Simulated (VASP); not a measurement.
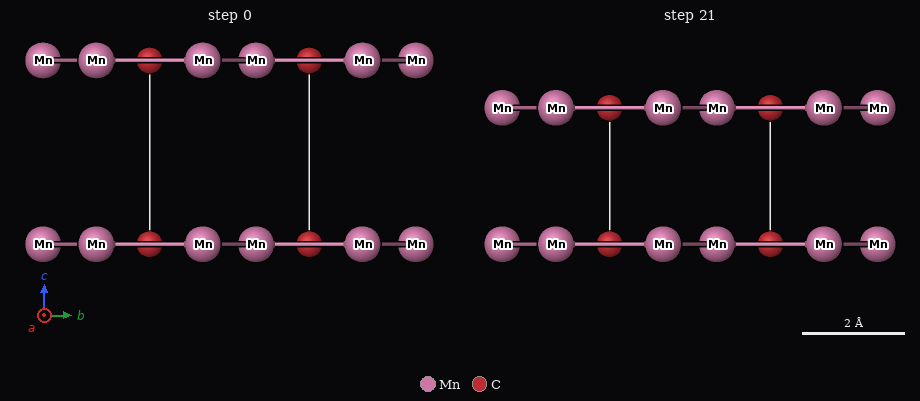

The structure of solid Mn₂C (a generated structure, set up in P6/mmm) before (left) and after (right) a relaxation, at one scale.

The picture is a ball-and-stick view of the cell of the calculation, seen along the a axis.

The run lets cell and atoms move.

All numbers below come from VASP 6.6.1, Kohn-Sham DFT of a periodic cell, PBE, VASP PAW PBE potentials, recommended.

The input:
```
SYSTEM = Mn2C
PREC     = Normal         ! precision mode
ENCUT    = 520            ! plane-wave cutoff, eV
EDIFF    = 1E-4           ! SCF threshold, eV
ISMEAR   = 0              ! smearing method
SIGMA    = 0.15           ! smearing width, eV
LREAL    = .FALSE.        ! projectors in reciprocal space
LASPH    = .TRUE.         ! aspherical terms in the spheres
NELM     = 60             ! most SCF steps
ALGO     = Fast           ! electronic algorithm
ISIF     = 3              ! what is computed and relaxed
LWAVE    = .FALSE.        ! write WAVECAR
LCHARG   = .FALSE.        ! write CHGCAR
ISPIN    = 2              ! spin polarisation
MAGMOM   = 4 4 0          ! initial moments
LORBIT   = 11             ! projections on sites
LMAXMIX  = 4              ! l up to which the mixer works
GGA      = PE             ! functional
IBRION   = 2              ! ionic algorithm
NSW      = 24             ! ionic steps
EDIFFG   = -0.08          ! ionic threshold
```

Run as
```bash
cat potpaw_PBE.64/Mn_pv/POTCAR potpaw_PBE.64/C/POTCAR > POTCAR
mpirun -np 1 vasp_std > vasp.out
```

> What changed between the two?

No atom moves by more than 0.005 Å relative to the cell. Cell: a = b 3.649 → 3.674 Å (+0.7 %), c 3.636 → 2.698 Å (−25.8 %). Volume −24.7 %. Some distances before and after: Mn–Mn 3.636 → 2.698 Å, C–Mn 2.107 → 2.121 Å, Mn–Mn 2.107 → 2.121 Å. The space group stays P6/mmm (No. 191). The energy falls by 218 meV per atom in 21 geometry steps. All forces vanish by symmetry, so only the cell relaxes. Pressure: −4.32 GPa at the start and 0.31 GPa at the end. The volume changes by over a tenth within one run on a fixed set of plane waves, so the end point should be relaxed again from the new cell.

Limits of the set-up: without a dispersion correction the spacing of layers or molecules that only dispersion holds together is unreliable; only the magnetic order of this start and cell was tried (total moment 0.0 μB per cell).

The PBE cell relaxation behind this (3 atoms in its input) took 5.2 min of wall time on one MPI rank of Intel Xeon Platinum 8259CL (Skylake/Cascade Lake). The host was shared with other jobs, which can slow a run.
